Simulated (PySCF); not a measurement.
# Run report: C3H3F5, NMR shielding calculation

The run: NMR shielding calculation of C3H3F5. Method and program: GIAO KT2/pcSseg-1 NMR shielding, non-relativistic, gas phase (PySCF 2.14.0).

The geometry comes from this level: GFN2-xTB, MD frame at 1144.5 fs, 600 K. Figures and captions count atoms from 1; the log counts them from 0 in places.

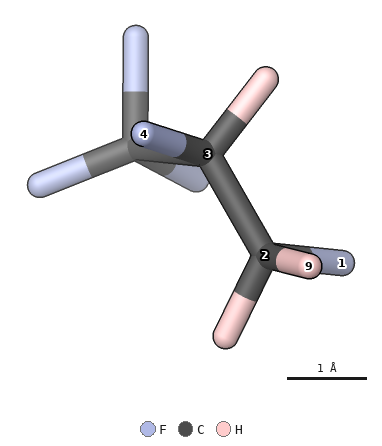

Fig. 1: The input geometry (stick view, seen at a tilt; atoms are numbered from 1 in the order of the input).

The input:
```
{"job": {"kind": "nmr", "xc": "KT2", "basis": "pcSseg-1", "pop": false}, "charge": 0, "multiplicity": 1}
F     -0.067648    -1.394135    -2.766315
C      0.310655    -0.810986    -1.523117
C      0.398830     0.663051    -1.660888
F      0.927867     1.281664    -0.584473
C     -1.062524     1.380060    -1.954174
F     -1.903740     1.708424    -1.007322
F     -1.666435     0.661942    -2.938210
F     -0.574106     2.502992    -2.620282
H      1.227641    -1.318423    -1.254691
H     -0.497951    -1.333710    -0.866934
H      1.104310     1.004430    -2.583787
```

The first line tells a small driver script what to run in PySCF; the rest is the geometry in Å.

Machine: 1 CPU thread, shared host.

Command:
```bash
OMP_NUM_THREADS=1 python <driver script> task.json out
```

The program's output:
```
coarse grid: 10552 points
cycle   1  E = -623.1604954155  dE =  1.064e+00  |g| = 1.354e+00  |ddm| = 2.749e+00
cycle   2  E = -622.2057519267  dE =  9.547e-01  |g| = 2.819e+00  |ddm| = 2.554e+00
cycle   3  E = -623.4371782313  dE = -1.231e+00  |g| = 1.548e-01  |ddm| = 1.903e+00
cycle   4  E = -623.4399365685  dE = -2.758e-03  |g| = 1.161e-01  |ddm| = 1.942e-01
cycle   5  E = -623.4424228504  dE = -2.486e-03  |g| = 3.143e-02  |ddm| = 8.123e-02
cycle   6  E = -623.4425906854  dE = -1.678e-04  |g| = 7.216e-03  |ddm| = 2.328e-02
cycle   7  E = -623.4425987577  dE = -8.072e-06  |g| = 2.165e-03  |ddm| = 5.581e-03
final grid: 107760 points
cycle   8  E = -623.6642288976  dE = -1.333e-04  |g| = 5.377e-02  |ddm| = 5.695e-02
cycle   9  E = -623.6630204149  dE =  1.208e-03  |g| = 1.021e-01  |ddm| = 8.298e-02
cycle  10  E = -623.6646577580  dE = -1.637e-03  |g| = 3.722e-03  |ddm| = 5.794e-02
cycle  11  E = -623.6646602571  dE = -2.499e-06  |g| = 1.110e-03  |ddm| = 2.797e-03
cycle  12  E = -623.6646604423  dE = -1.852e-07  |g| = 2.787e-04  |ddm| = 6.939e-04
cycle  13  E = -623.6646604553  dE = -1.302e-08  |g| = 6.721e-05  |ddm| = 2.562e-04
cycle  14  E = -623.6646604560  dE = -7.155e-10  |g| = 2.732e-05  |ddm| = 5.380e-05
```

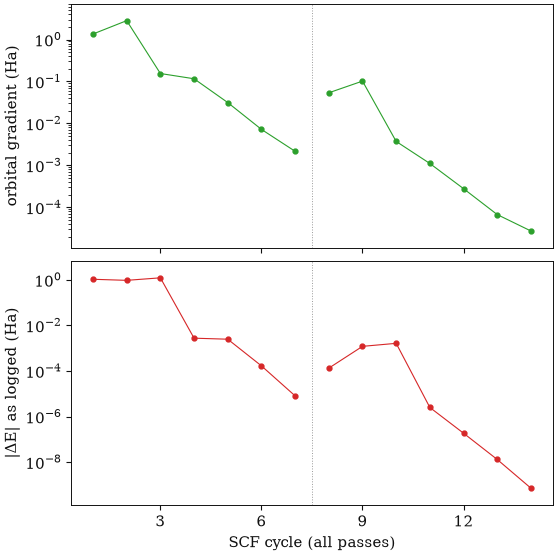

Fig. 2: Convergence of the self-consistent field: orbital gradient and size of the energy change against the SCF cycle. The dotted line marks the change from a coarse to the final integration grid. The first 7 cycles use a coarse grid, the final grid takes over at cycle 8, and the field converges after 14 cycles in all.

```
converged SCF energy = -623.6646604560

GIAO shielding tensors (ppm)
atom      isotropic    diamagn.    paramagn.     s11        s22        s33       span
  0 F      395.610     467.773     -72.162    352.741    386.888    447.202     94.462
  1 C       99.080     246.535    -147.454     67.413     75.858    153.971     86.559
  2 C       75.938     238.312    -162.374     65.023     66.811     95.978     30.955
  3 F      385.534     478.159     -92.625    360.145    367.026    429.431     69.286
  4 C       47.455     246.438    -198.984     39.439     50.372     52.553     13.114
  5 F      257.957     474.143    -216.187    205.141    254.618    314.111    108.970
  6 F      224.638     471.936    -247.298    146.085    214.272    313.558    167.473
  7 F      187.260     472.616    -285.356     85.969    148.676    327.136    241.167
  8 H       26.352      29.216      -2.864     22.716     26.670     29.669      6.954
  9 H       24.535      28.695      -4.160     21.377     23.964     28.265      6.888
 10 H       23.688      24.517      -0.830     22.355     23.250     25.457      3.102
```

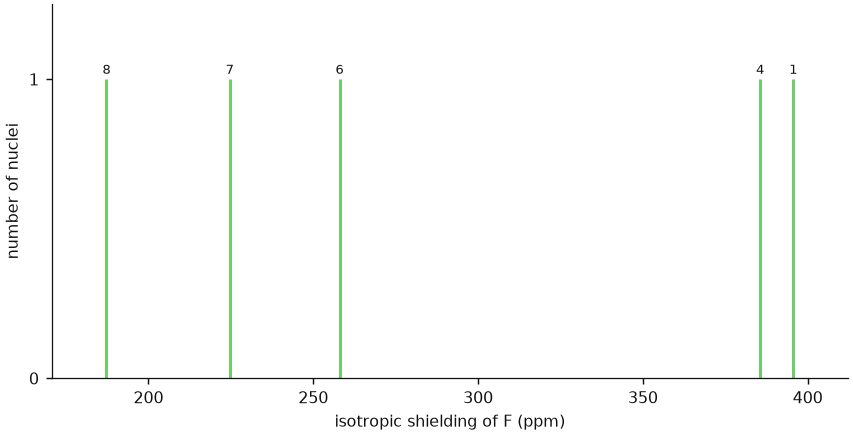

Fig. 3: Isotropic shieldings of the fluorine nuclei in this fixed geometry, labelled by atom number; shielding grows to the right, so chemical shift grows to the left. The least shielded is F8 (187.3 ppm), the most shielded F1 (395.6 ppm).

Key numbers:

```json
{"quantity": "outcome", "value": "converged"}
{"quantity": "total energy", "value": "−623.664660 hartree"}
{"quantity": "HOMO", "value": "−8.02 eV"}
{"quantity": "LUMO", "value": "−0.84 eV"}
{"quantity": "dipole moment", "value": "1.96 D"}
{"quantity": "isotropic shielding, F", "value": "187.3 to 395.6 ppm"}
{"quantity": "isotropic shielding, C", "value": "47.5 to 99.1 ppm"}
{"quantity": "isotropic shielding, H", "value": "23.7 to 26.4 ppm"}
{"quantity": "wall time", "value": "21 s"}
{"quantity": "peak memory", "value": "0.6 GiB"}
```

Hardware: one thread of Intel Xeon at 2.8 GHz. The machine was shared with other jobs.
